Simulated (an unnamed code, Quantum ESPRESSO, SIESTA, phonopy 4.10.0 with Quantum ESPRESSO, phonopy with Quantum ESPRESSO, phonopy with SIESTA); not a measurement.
## CaSiS3 (Pm-3m): modes at Γ in several programs

Is this structure of CaSiS3 (Pm-3m) stable at the zone centre, and do the programs agree?

Main program and level: Quantum ESPRESSO 7.5; DFT PBEsol, plane waves, GBRV ultrasoft pseudopotentials (first level).

The structure was built from a prototype and need not be the compound's stable phase.

## (1) Set-up

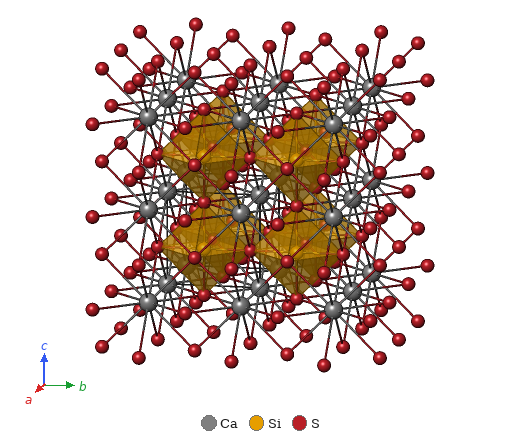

The starting structure, seen slightly off an axis (calcium grey, silicon orange, sulfur red). 2×2×2 cells are drawn. Some periodic images of atoms are drawn too.

## (2) A probe with smearing

A cheap run with smearing and empty bands tells whether the crystal has a gap, which sets the smearing width and the k meshes later on.

This step: DFT PBEsol, scalar-relativistic, plane waves, PAW; PAW set soft_1 (unnamed code).

input.yaml

```yaml
crystal:
  lattice:
    - [4.3456, 0.0, 0.0]
    - [0.0, 4.3456, 0.0]
    - [0.0, 0.0, 4.3456]
  atoms:
    - { symbol: Ca, position: [0.0, 0.0, 0.0] }
    - { symbol: Si, position: [0.5, 0.5, 0.5] }
    - { symbol: S, position: [0.5, 0.5, 0.0] }
    - { symbol: S, position: [0.5, 0.0, 0.5] }
    - { symbol: S, position: [0.0, 0.5, 0.5] }
kpoints:
  mp_grid: { grid: [4, 4, 4] }
hamiltonian:
  xc: pbesol
  pseudopotentials: { kind: paw, paw: { folder: soft_1 }, xc_functional: pbe }
scf:
  occupations: { method: gaussian, width: 0.1 }
output:
  forces: true
  stress: true
  eigenvalues: true
```

Launch:

```
> dft run input.yaml --threads 4 --pin off --max-ram 9216MiB --backend cpu --events-out ev --progress --plain --runs-dir out
```

Numbers of over 12 decimals in the logs are rounded to 6 here.

Output:

```text
Engine: dft, aarch64-unknown-linux-gnu
Pseudopotentials: kind: paw
Pseudopotential: Ca, paw, valence charge 10, recommended cutoff 420 eV (normal), soft_1/Ca.paw
Pseudopotential: Si, paw, valence charge 4, recommended cutoff 420 eV (normal), soft_1/Si.paw
Pseudopotential: S, paw, valence charge 6, recommended cutoff 420 eV (normal), soft_1/S.paw
Functional definition: PBEsol
  exchange = pbesol_x
  correlation = pbesol_c
Crystal: 5 atoms, lattice volume = 82.063 Å³
Basis set: ecut = 420 eV, 1575 PW (Γ), exchange–correlation on 60×60×60 points (8 copies of the dense FFT grid, shifted against one another)
Bands: 21, of which v1, the nominal top of the filled ones, is band 16 counted from 1 (15 counted from 0)
Symmetry: 48 space group operations
Space group: Pm-3m (ITA 221), of the structure as read, at distance tolerance 4.3e-5 Å
k-points: 10 of 64
Non-local potential: Ca, projectors of the file, l = 0: 3, l = 1: 2, l = 2: 2
[...]
--- Forces (eV/Å), atoms counted from 1 ---
  atom   1  Ca    -0.00000000     0.00000000     0.00000000
  atom   2  Si     0.00000000    -0.00000000    -0.00000000
  atom   3  S      0.00000000    -0.00000000    -0.00000000
  atom   4  S     -0.00000000    -0.00000000    -0.00000000
  atom   5  S      0.00000000     0.00000000    -0.00000000
  max |Σ_I F_I| component: 4.01e-30 eV/Å
--- Stress (GPa, compression-positive) ---
       15.749838       0.000000       0.000000
        0.000000      15.749838       0.000000
        0.000000       0.000000      15.749838
  P = ⅓ Tr σ = 15.7498 GPa (157.498 kbar)
--- Band table (eV; the first three rows and the last of 10) ---
  k-point 0: bands = [... 12 lower, 8.2394, 8.2394, 8.7915, 8.7915, 8.7915, 12.1200, 12.1200, 12.1200, ... 1 higher]
  k-point 1: bands = [... 12 lower, 7.3824, 7.4337, 8.4622, 8.4622, 8.6261, 12.4884, 12.7734, 13.5798, ... 1 higher]
  k-point 2: bands = [... 12 lower, 6.6615, 6.8567, 8.2798, 8.2798, 11.3479, 12.1221, 13.2830, 13.8851, ... 1 higher]
  k-point 9: bands = [... 12 lower, 7.6376, 10.3958, 10.3958, 10.3958, 12.0632, 12.4619, 12.4619, 12.4619, ... 1 higher]
[key lines of the parts left out:]
SCF converged after 8 iterations
Free energy (F): -5073.592393 eV
Fermi energy:    9.297731 eV
```

Run time: 0.6 s. Hardware: 4 threads of Arm Neoverse V1, shared host; peak memory 0.31 GiB.

Numbers from this step:

```yaml
pressure: 15.75 GPa
volume_per_atom: 16.41 Å³
gap_on_the_k_mesh: 0 eV
```

No gap opens on this mesh, so smearing is kept; the start stands at 16 GPa.

## (3) The level's own cell, Quantum ESPRESSO PBEsol

A level has its own equilibrium cell, which is sought here; levels that aren't relaxed below take the first one's cell. Plane waves with GBRV ultrasoft potentials: the basis doesn't move with the atoms and converges with the cutoff.

This step: DFT PBEsol, plane waves, GBRV ultrasoft pseudopotentials (Quantum ESPRESSO 7.5).

relax.py

```python
import os
import numpy as np
from ase.io import read, write
from ase.calculators.espresso import Espresso, EspressoProfile
from ase.constraints import FixSymmetry
from ase.optimize import BFGS
from ase.filters import FrechetCellFilter

def calculator(label):
    return Espresso(profile=EspressoProfile(command='mpirun -n 4 pw.x -nk 4', pseudo_dir=os.path.abspath('pseudo')), directory=label,
                    pseudopotentials={'Ca': 'Ca.upf', 'Si': 'Si.upf', 'S': 'S.upf'}, kpts=(8, 8, 8),
                    input_data=dict(ecutwfc=54.0, ecutrho=324.0, occupations='smearing', smearing='fd', degauss=0.00735, conv_thr=1e-10,
                                    mixing_beta=0.7, electron_maxstep=200, tprnfor=True, tstress=True, disk_io='none'))

atoms = read('POSCAR')
atoms.set_constraint(FixSymmetry(atoms, symprec=1e-3))
atoms.calc = calculator('relax')
opt = BFGS(FrechetCellFilter(atoms), trajectory='relax.traj')
if not opt.run(fmax=0.002, steps=80):
    raise RuntimeError('relaxation not converged')
print('cell', atoms.cell.cellpar().round(4), 'volume per atom', round(atoms.get_volume() / len(atoms), 4))
```

POSCAR

```
Ca Si S 
 1.0000000000000000
     4.3456000000000001    0.0000000000000000    0.0000000000000000
     0.0000000000000000    4.3456000000000001    0.0000000000000000
     0.0000000000000000    0.0000000000000000    4.3456000000000001
 Ca  Si  S  
   1   1   3
Direct
  0.0000000000000000  0.0000000000000000  0.0000000000000000
  0.5000000000000000  0.5000000000000000  0.5000000000000000
  0.5000000000000000  0.5000000000000000  0.0000000000000000
  0.5000000000000000  0.0000000000000000  0.5000000000000000
  0.0000000000000000  0.5000000000000000  0.5000000000000000
```

Launch:

```
> python relax.py
```

Output:

```text
[clock times left out]
Step          Energy          fmax
BFGS:    0    -2132.172642        1.604471
BFGS:    1    -2132.276930        1.429128
BFGS:    2    -2132.713608        0.180166
BFGS:    3    -2132.721887        0.024855
BFGS:    4    -2132.722053        0.000557
cell [ 4.5602  4.5602  4.5602 90.     90.     90.    ] volume per atom 18.9661
```

Step by step:

| step | energy less that of the first step (eV) | volume (Å³) |
| --- | --- | --- |
| 1 | 0.0000 | 82.06 |
| 2 | -0.1043 | 83.20 |
| 3 | -0.5410 | 93.07 |
| 4 | -0.5492 | 94.59 |
| 5 | -0.5494 | 94.83 |

| conventional cell, symmetrised | before | after | change |
| --- | --- | --- | --- |
| a (Å) | 4.346 | 4.560 | +4.9 % |
| b (Å) | 4.346 | 4.560 | +4.9 % |
| c (Å) | 4.346 | 4.560 | +4.9 % |
| volume (Å³/atom) | 16.41 | 18.97 | +15.6 % |

Final coordinates:

```
Ca Si S
1.0
     4.56019    0.00000    0.00000
     0.00000    4.56019    0.00000
     0.00000    0.00000    4.56019
Ca Si S
1 1 3
Direct
  0.00000 0.00000 0.00000
  0.50000 0.50000 0.50000
  0.50000 0.50000 0.00000
  0.50000 0.00000 0.50000
  0.00000 0.50000 0.50000
```

Numbers from this step:

- volume per atom: 18.97 Å³

The cutoff is raised for this step, since the stress converges more slowly than the forces and a low one would shrink the cell.

## (4) Forces on displaced atoms, Quantum ESPRESSO PBEsol (own cell)

At the zone centre all cells move alike, so single atoms of the unit cell are moved, by 0.03 Å along the few directions that symmetry leaves unlike.

forces.py

```python
import os
import numpy as np
from ase.io import read, write
from ase.calculators.espresso import Espresso, EspressoProfile
from glob import glob

def calculator(label):
    return Espresso(profile=EspressoProfile(command='mpirun -n 4 pw.x -nk 4', pseudo_dir=os.path.abspath('pseudo')), directory=label,
                    pseudopotentials={'Ca': 'Ca.upf', 'Si': 'Si.upf', 'S': 'S.upf'}, kpts=(8, 8, 8),
                    input_data=dict(ecutwfc=40.0, ecutrho=240.0, occupations='smearing', smearing='fd', degauss=0.00735, conv_thr=1e-10,
                                    mixing_beta=0.7, electron_maxstep=200, tprnfor=True, tstress=False, disk_io='none'))

forces = []
for name in sorted(glob('POSCAR-*')):
    atoms = read(name, format='vasp')
    atoms.calc = calculator(name.replace('POSCAR', 'disp'))
    forces.append(atoms.get_forces())
    print(name, 'energy', round(atoms.get_potential_energy(), 6), 'eV  largest force', round(float(abs(forces[-1]).max()), 5), 'eV/A', flush=True)
np.save('forces.npy', np.array(forces))
```

POSCAR

```
Ca Si S 
 1.0000000000000000
     4.5601877000000020    0.0000000000000000    0.0000000000000000
     0.0000000000000000    4.5601877000000020    0.0000000000000000
     0.0000000000000000    0.0000000000000000    4.5601877000000020
 Ca  Si  S  
   1   1   3
Direct
  0.0000000000000000  0.0000000000000000  0.0000000000000000
  0.5000000000000000  0.5000000000000000  0.5000000000000000
  0.5000000000000000  0.5000000000000000  0.0000000000000000
  0.5000000000000000  0.0000000000000000  0.5000000000000000
  0.0000000000000000  0.5000000000000000  0.5000000000000000
```

displace.py

```python
import phonopy
from phonopy.interface.calculator import read_crystal_structure, write_supercells_with_displacements

cell, info = read_crystal_structure('POSCAR', interface_mode='vasp')
ph = phonopy.Phonopy(cell, supercell_matrix=[1, 1, 1], primitive_matrix='P')
ph.generate_displacements(distance=0.03)
write_supercells_with_displacements('vasp', ph.supercell, ph.supercells_with_displacements)
ph.save('phonopy_disp.yaml')
print(len(ph.supercells_with_displacements), 'displaced supercells of', len(ph.supercell), 'atoms')
```

Launch:

```
> python displace.py
> python forces.py
```

Output:

```text
POSCAR-001 energy -2132.719593 eV  largest force 0.01259 eV/A
POSCAR-002 energy -2132.718792 eV  largest force 0.14393 eV/A
POSCAR-003 energy -2132.717235 eV  largest force 0.21813 eV/A
```

The largest force components lie between 0.013 and 0.22 eV/Å. The forces are taken at 40 Ry, well under the cutoff of the relaxation, so they carry a larger basis error.

## (5) Force constants by phonopy, Quantum ESPRESSO PBEsol (own cell)

Forces over shifts give the constants, symmetry fills in the rest, and the drift of the forces is removed so that the acoustic modes vanish at Γ.

phonons.py

```python
import numpy as np
import phonopy

ph = phonopy.load('phonopy_disp.yaml', produce_fc=False, is_nac=False)
f = np.load('forces.npy')
ph.forces = f - f.mean(axis=1, keepdims=True)
ph.produce_force_constants()
ph.symmetrize_force_constants()
ph.run_qpoints([[0, 0, 0]])
print('THz', np.round(ph.qpoints.frequencies[0], 3))
ph.set_irreps([0, 0, 0], degeneracy_tolerance=0.05)
ph.show_irreps()
```

Launch:

```
> python phonons.py
```

Output:

```text
THz [-3.824 -3.824 -3.824 -2.14  -2.14  -2.14  -0.     0.     0.     1.171
  1.171  1.171 10.394 10.394 10.394]

-------------------------------
  Irreducible representations
-------------------------------
q-point: [0. 0. 0.]
Point group: m-3m
Point group at q-point: m-3m

Original rotation matrices:

     1         2         3         4         5         6
 --------  --------  --------  --------  --------  --------
  1  0  0  -1  0  0   0 -1  0   0  1  0  -1  0  0   1  0  0
  0  1  0   0 -1  0   1  0  0  -1  0  0   0 -1  0   0  1  0
  0  0  1   0  0 -1   0  0  1   0  0 -1   0  0  1   0  0 -1

     7         8         9        10        11        12
 --------  --------  --------  --------  --------  --------
  0  1  0   0 -1  0   1  0  0  -1  0  0   0 -1  0   0  1  0
 -1  0  0   1  0  0   0 -1  0   0  1  0  -1  0  0   1  0  0
  0  0  1   0  0 -1   0  0 -1   0  0  1   0  0 -1   0  0  1

    13        14        15        16        17        18
 --------  --------  --------  --------  --------  --------
 -1  0  0   1  0  0   0  1  0   0 -1  0   0  0  1   0  0 -1
  0  1  0   0 -1  0   1  0  0  -1  0  0   1  0  0  -1  0  0
  0  0 -1   0  0  1   0  0 -1   0  0  1   0  1  0   0 -1  0

    19        20        21        22        23        24
 --------  --------  --------  --------  --------  --------
  0  0  1   0  0 -1   0  0  1   0  0 -1   0  0  1   0  0 -1
  0 -1  0   0  1  0  -1  0  0   1  0  0   0  1  0   0 -1  0
  1  0  0  -1  0  0   0 -1  0   0  1  0  -1  0  0   1  0  0

    25        26        27        28        29        30
 --------  --------  --------  --------  --------  --------
  0  0 -1   0  0  1   0  0 -1   0  0  1   0  0 -1   0  0  1
  1  0  0  -1  0  0   0 -1  0   0  1  0  -1  0  0   1  0  0
  0 -1  0   0  1  0  -1  0  0   1  0  0   0  1  0   0 -1  0

    31        32        33        34        35        36
 --------  --------  --------  --------  --------  --------
  0  0 -1   0  0  1   0  1  0   0 -1  0   1  0  0  -1  0  0
[...]
37        38        39        40        41        42
 --------  --------  --------  --------  --------  --------
[...]
43        44        45        46        47        48
 --------  --------  --------  --------  --------  --------
[...]
Transformation matrix:

 1.000  0.000  0.000
 0.000  1.000  0.000
 0.000  0.000  1.000

Rotation matrices after transformation matrix:

     E         i        C4        S4       C4^2       sgh
 --------  --------  --------  --------  --------  --------
[...]
C4        S4       C4^2       sgh       C2        sgd
 --------  --------  --------  --------  --------  --------
[...]
C4^2       sgh       C2        sgd       C3        S6
 --------  --------  --------  --------  --------  --------
[...]
C2        sgd       C3        S6        C4        S4
 --------  --------  --------  --------  --------  --------
[...]
C3        S6        C2        sgd       C3        S6
 --------  --------  --------  --------  --------  --------
[...]
C4        S4        C3        S6        C4        S4
 --------  --------  --------  --------  --------  --------
[...]
0  1  0   0 -1  0   0  0  1   0  0 -1   0  0  1   0  0 -1
  1  0  0  -1  0  0   1  0  0  -1  0  0   0 -1  0   0  1  0

    C3        S6        C2        sgd       C3        S6
 --------  --------  --------  --------  --------  --------
  0 -1  0   0  1  0  -1  0  0   1  0  0   0 -1  0   0  1  0
  0  0  1   0  0 -1   0  0  1   0  0 -1   0  0 -1   0  0  1
 -1  0  0   1  0  0   0  1  0   0 -1  0   1  0  0  -1  0  0

    C2        sgd       C3        S6        C4        S4
 --------  --------  --------  --------  --------  --------
 -1  0  0   1  0  0   0  1  0   0 -1  0   1  0  0  -1  0  0
  0  0 -1   0  0  1   0  0 -1   0  0  1   0  0 -1   0  0  1
  0 -1  0   0  1  0  -1  0  0   1  0  0   0  1  0   0 -1  0

Character table:

  1 (  -3.824): T1u
    ( 3,   0.0) ( 3, 180.0) ( 1,   0.0) ( 1, 180.0) ( 1, 180.0) ( 1,   0.0)
    ( 1,   0.0) ( 1, 180.0) ( 1, 180.0) ( 1,   0.0) ( 1, 180.0) ( 1,   0.0)
    ( 1, 180.0) ( 1,   0.0) ( 1, 180.0) ( 1,   0.0) ( 0,   0.0) ( 0,   0.0)
    ( 1, 180.0) ( 1,   0.0) ( 0,   0.0) ( 0,   0.0) ( 1,   0.0) ( 1, 180.0)
    ( 0,   0.0) ( 0,   0.0) ( 1, 180.0) ( 1,   0.0) ( 0,   0.0) ( 0,   0.0)
    ( 1,   0.0) ( 1, 180.0) ( 0,   0.0) ( 0,   0.0) ( 1,   0.0) ( 1, 180.0)
    ( 0,   0.0) ( 0,   0.0) ( 1, 180.0) ( 1,   0.0) ( 0,   0.0) ( 0,   0.0)
    ( 1, 180.0) ( 1,   0.0) ( 0,   0.0) ( 0,   0.0) ( 1,   0.0) ( 1, 180.0)

  4 (  -2.140): T2u
    ( 3,   0.0) ( 3, 180.0) ( 1, 180.0) ( 1,   0.0) ( 1, 180.0) ( 1,   0.0)
    ( 1, 180.0) ( 1,   0.0) ( 1, 180.0) ( 1,   0.0) ( 1,   0.0) ( 1, 180.0)
    ( 1, 180.0) ( 1,   0.0) ( 1,   0.0) ( 1, 180.0) ( 0,   0.0) ( 0,   0.0)
    ( 1,   0.0) ( 1, 180.0) ( 0,   0.0) ( 0,   0.0) ( 1, 180.0) ( 1,   0.0)
    ( 0,   0.0) ( 0,   0.0) ( 1,   0.0) ( 1, 180.0) ( 0,   0.0) ( 0,   0.0)
    ( 1, 180.0) ( 1,   0.0) ( 0,   0.0) ( 0,   0.0) ( 1, 180.0) ( 1,   0.0)
    ( 0,   0.0) ( 0,   0.0) ( 1,   0.0) ( 1, 180.0) ( 0,   0.0) ( 0,   0.0)
    ( 1,   0.0) ( 1, 180.0) ( 0,   0.0) ( 0,   0.0) ( 1, 180.0) ( 1,   0.0)

  7 (  -0.000): T1u
[...]
10 (   1.171): T1u
[...]
13 (  10.394): T1u
    ( 3,   0.0) ( 3, 180.0) ( 1,   0.0) ( 1, 180.0) ( 1, 180.0) ( 1,   0.0)
    ( 1,   0.0) ( 1, 180.0) ( 1, 180.0) ( 1,   0.0) ( 1, 180.0) ( 1,   0.0)
    ( 1, 180.0) ( 1,   0.0) ( 1, 180.0) ( 1,   0.0) ( 0,   0.0) ( 0,   0.0)
    ( 1, 180.0) ( 1,   0.0) ( 0,   0.0) ( 0,   0.0) ( 1,   0.0) ( 1, 180.0)
    ( 0,   0.0) ( 0,   0.0) ( 1, 180.0) ( 1,   0.0) ( 0,   0.0) ( 0,   0.0)
    ( 1,   0.0) ( 1, 180.0) ( 0,   0.0) ( 0,   0.0) ( 1,   0.0) ( 1, 180.0)
    ( 0,   0.0) ( 0,   0.0) ( 1, 180.0) ( 1,   0.0) ( 0,   0.0) ( 0,   0.0)
    ( 1, 180.0) ( 1,   0.0) ( 0,   0.0) ( 0,   0.0) ( 1,   0.0) ( 1, 180.0)
```

Worked out from the results:

```
highest optical zone-centre mode (no LO-TO term) : 346.7 cm⁻¹
lowest optical zone-centre mode                  : -127.5 cm⁻¹
```

No LO-TO term; unit eigenvectors of the mass-weighted matrix. The modes at Γ (shares of kinetic energy by element, %) (negative means imaginary):

| mode | frequency (cm⁻¹) | symmetry | Ca % | Si % | S % |
| --- | --- | --- | --- | --- | --- |
| 1 | -127.5 | T1u | 13 | 37 | 51 |
| 2 | -127.5 | T1u | 13 | 37 | 51 |
| 3 | -127.5 | T1u | 13 | 37 | 51 |
| 4 | -71.4 | T2u | 0 | 0 | 100 |
| 5 | -71.4 | T2u | 0 | 0 | 100 |
| 6 | -71.4 | T2u | 0 | 0 | 100 |
| 7 | 0.0 | T1u | 24 | 17 | 59 |
| 8 | 0.0 | T1u | 24 | 17 | 59 |
| 9 | 0.0 | T1u | 24 | 17 | 59 |
| 10 | 39.0 | T1u | 63 | 29 | 8 |
| 11 | 39.0 | T1u | 63 | 29 | 8 |
| 12 | 39.0 | T1u | 63 | 29 | 8 |
| 13 | 346.7 | T1u | 0 | 18 | 82 |
| 14 | 346.7 | T1u | 0 | 18 | 82 |
| 15 | 346.7 | T1u | 0 | 18 | 82 |

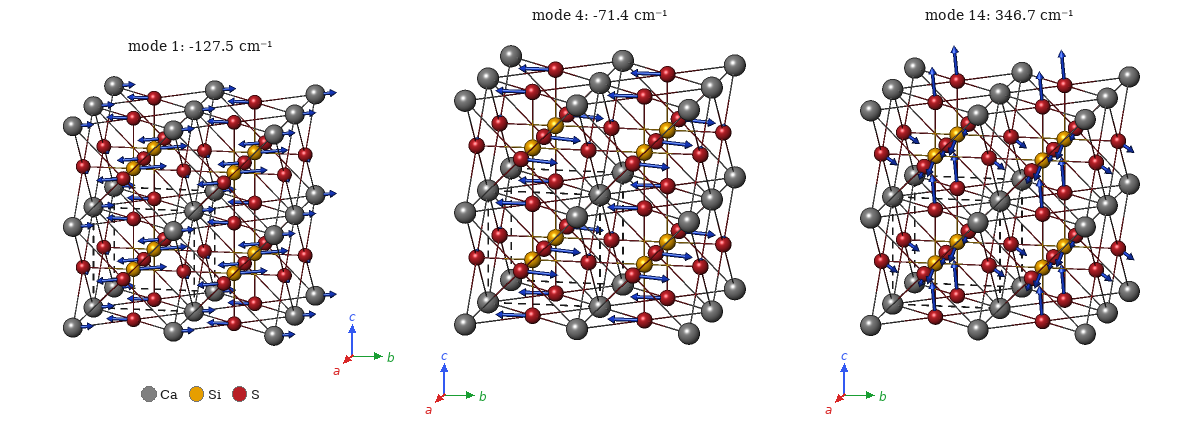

Displacement patterns of modes 1, 4 and 14 at Γ; arrows are exaggerated. 2×2×2 cells are drawn. Some periodic images of atoms are drawn too.

The lowest optical mode at Γ is imaginary, 128i cm⁻¹.

## (6) Forces on displaced atoms, SIESTA PBEsol DZP

Strictly confined atomic orbitals (DZP) keep the basis small; forces then carry an error of the basis and a ripple from the real-space grid.

This step: DFT PBEsol, numerical atomic orbitals (DZP), PseudoDojo norm-conserving pseudopotentials converted to PSML (SIESTA 5.4.2).

forces.py

```python
import os
import numpy as np
from ase.io import read, write
from ase.units import Rydberg
from ase.calculators.siesta import Siesta
from ase.calculators.siesta.parameters import Species
from glob import glob

def calculator(label):
    return Siesta(label='siesta', directory=label, command='mpirun -n 4 siesta < PREFIX.fdf > PREFIX.out', xc='PBEsol', basis_set='DZP',
                  energy_shift=0.002 * Rydberg, mesh_cutoff=800 * Rydberg, spin='non-polarized', pseudo_path=os.path.abspath('pseudo'), symlink_pseudos=True,
                  species=[Species(symbol=e, basis_set='DZP', pseudopotential=e + '.psml') for e in ['Ca', 'Si', 'S']],
                  fdf_arguments={'kgrid.MonkhorstPack': ['8 0 0 0.0', '0 8 0 0.0', '0 0 8 0.0'], 'SCF.DM.Tolerance': 1e-6, 'MaxSCFIterations': 200, 'SCF.MustConverge': True,
                                 'ElectronicTemperature': '0.1 eV', 'SCF.Mixer.Weight': 0.2, 'SCF.Mixer.History': 8, 'Diag.ParallelOverK': True,
                                 'Grid.CellSampling': ['0.5 0.5 0.0', '0.5 0.0 0.5', '0.0 0.5 0.5']})

forces = []
for name in sorted(glob('POSCAR-*')):
    atoms = read(name, format='vasp')
    atoms.calc = calculator(name.replace('POSCAR', 'disp'))
    forces.append(atoms.get_forces())
    print(name, 'energy', round(atoms.get_potential_energy(), 6), 'eV  largest force', round(float(abs(forces[-1]).max()), 5), 'eV/A', flush=True)
np.save('forces.npy', np.array(forces))
```

POSCAR is that of step 4.

displace.py is that of step 4.

Launch:

```
> python displace.py
> python forces.py
```

Output:

```text
POSCAR-001 energy -2068.515086 eV  largest force 0.07141 eV/A
POSCAR-002 energy -2068.514969 eV  largest force 0.1869 eV/A
POSCAR-003 energy -2068.513183 eV  largest force 0.25535 eV/A
```

Numbers from this step:

```yaml
net_force_left_over_by_displaced_cell: 0, 2.00e-5, 1.20e-4 eV/Å
```

The largest force components lie between 0.071 and 0.26 eV/Å.

(Continued in part 2 of 2.)

[Host names and launcher messages were left out of these logs when they were recorded.]

[Logs are printed without paths, hosts, clocks, repeated set-up lines and the standing remarks that a program may print on its own settings, such as how far it seeks lower states.]

[Hosts, paths, dates, database ids (printed as entryN), source tags and the programs' standing remarks are cut or masked in the printed files.]
